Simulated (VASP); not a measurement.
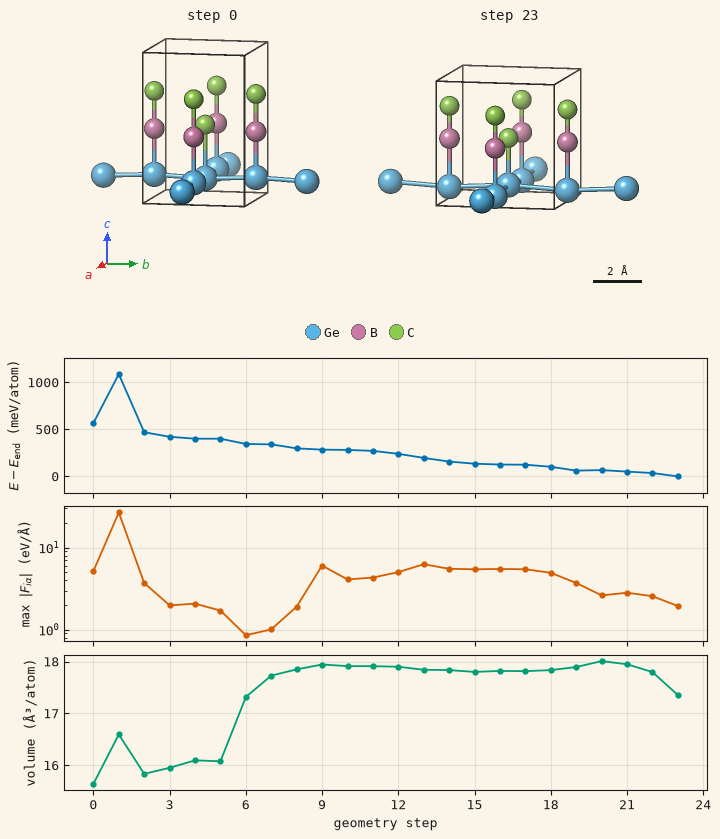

First and last geometry of a relaxation of a crystal of Ge3B2C3 (a generated structure, set up in P4mm), with the history of the run. The picture is a ball-and-stick view of the cell of the calculation, seen slightly off an axis.

The run lets cell and atoms move.

The calculation used VASP, Kohn-Sham DFT of a periodic cell, PBE, VASP PAW PBE potentials, recommended.

Input
```
SYSTEM = Ge3B2C3
PREC = Normal ; ENCUT = 520
EDIFF = 1E-4 ; ISMEAR = 0
SIGMA = 0.15 ; LREAL = .FALSE.
LASPH = .TRUE. ; NELM = 60
ALGO = Fast ; ISIF = 3
LWAVE = .FALSE. ; LCHARG = .FALSE.
GGA = PE ; IBRION = 2
NSW = 24 ; EDIFFG = -0.08
```

Run as
```bash
cat potpaw_PBE.64/Ge_d/POTCAR potpaw_PBE.64/B/POTCAR potpaw_PBE.64/C/POTCAR > POTCAR
mpirun -np 1 vasp_std > vasp.out
```

Q: Did the run converge, and what did it change?

A: The relaxation stopped without meeting its thresholds, so the last structure isn't shown to be converged. Over 23 geometry steps the energy falls by 568 meV per atom. The largest force component goes from 5.2 to 1.9 eV/Å. Pressure: 4.58 GPa at the start and −4.26 GPa at the end. The largest moves relative to the cell, 0.31 Å, are those of Ge atoms. Largest moves by element: Ge 0.31 Å, C 0.20 Å, B 0.13 Å. The drawn cell changes as follows: a = b 4.407 → 5.113 Å (+16.0 %), c 6.442 → 5.311 Å (−17.6 %); the volume changes by +10.9 %. Some distances before and after: C–Ge 2.880 → 1.865 Å, Ge–Ge 2.206 → 2.561 Å, B–C 2.216 → 2.558 Å, C–Ge 2.292 → 2.002 Å. New near contacts form: C–Ge (2.88 → 1.86 Å). Among the angles between lasting bonds that change: Ge–Ge–B 92.6° → 86.6°, Ge–Ge–C 87.4° → 93.4°. The space group stays P4mm (No. 99). At step 1 the optimiser overshot: the energy rose above the start, and later steps came back. The volume changes by over a tenth within one run on a fixed set of plane waves, so the end point should be relaxed again from the new cell. It ran on 1 thread of Intel(R) Xeon(R) Platinum 8259CL CPU @ 2.50GHz (Skylake/Cascade Lake) (shared host).

| step | E − E(0), meV/atom | largest force component, eV/Å | pressure, GPa | volume, Å³/atom |
| --- | --- | --- | --- | --- |
| 0 | 0.00 | 5.1663 | 4.58 | 15.643 |
| 1 | 521.17 | 26.7830 | 19.70 | 16.594 |
| 2 | -97.47 | 3.7053 | 4.55 | 15.836 |
| 3 | -146.05 | 1.9762 | 4.10 | 15.952 |
| 4 | -166.16 | 2.0736 | 5.31 | 16.096 |
| 5 | -166.58 | 1.7072 | 5.26 | 16.078 |
| 6 | -222.37 | 0.8551 | -2.27 | 17.318 |
| 7 | -226.54 | 1.0073 | -3.73 | 17.730 |
| 8 | -269.20 | 1.9080 | -4.27 | 17.850 |
| 9 | -282.94 | 6.0382 | -2.69 | 17.944 |
| 10 | -285.50 | 4.0919 | -4.04 | 17.913 |
| 11 | -296.09 | 4.3124 | -3.98 | 17.912 |
| 12 | -327.32 | 5.0284 | -3.59 | 17.900 |
| 13 | -370.87 | 6.2703 | -0.41 | 17.842 |
| 14 | -409.75 | 5.5121 | -0.01 | 17.836 |
| 15 | -432.45 | 5.4426 | 3.38 | 17.801 |
| 16 | -441.52 | 5.4870 | 1.10 | 17.820 |
| 17 | -443.13 | 5.4451 | 1.58 | 17.815 |
| 18 | -465.12 | 4.9310 | 0.13 | 17.836 |
| 19 | -506.34 | 3.7087 | -3.41 | 17.895 |
| 20 | -500.50 | 2.6127 | -8.50 | 18.009 |
| 21 | -516.73 | 2.8192 | -6.02 | 17.949 |
| 22 | -531.78 | 2.5579 | -5.24 | 17.798 |
| 23 | -567.52 | 1.9394 | -4.26 | 17.356 |

Limits of the set-up: without a dispersion correction the spacing of layers or molecules that only dispersion holds together is unreliable.

Time and hardware: the PBE cell relaxation behind this (8 atoms in its input) lasted 9.7 min of wall time on one MPI rank of Intel Xeon Platinum 8259CL (Skylake/Cascade Lake). The machine was shared with other jobs.
